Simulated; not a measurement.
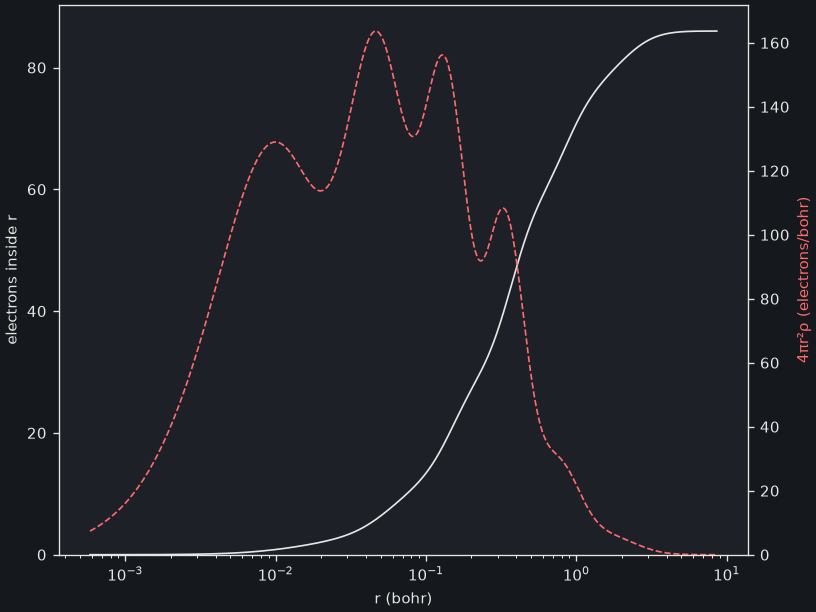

Atomic radon (Rn) in the configuration [Xe] 4f14 5d10 6s2 6p6. All numbers are computed, not measured: Dirac Kohn-Sham, HCTH/407, spin-unpolarised, spherical densities, finite nucleus (the in-house radial solver).

```
Z 86
configuration [Rn]
relativity Dirac
functional hcth_407
spin unpolarised
j_filling energy
nucleus finite rms 5.6915 fm
c 137.035999084
```

The plot shows the number of electrons inside radius r (solid) and the radial density 4πr²ρ (dashed).

Read the plot.

Answer. The count levels off at 86 electrons. Half of them lie within 0.358 bohr, 90 % within 1.47 bohr and 99 % within 3.46 bohr. The radial density has minima at 0.0198, 0.0824 and 0.231 bohr, where the count stands at 2.0, 11.0 and 30.1; these part the shells that the density resolves.

Time and hardware: the run behind this took 0.2 s of wall time on one thread (processor not recorded).
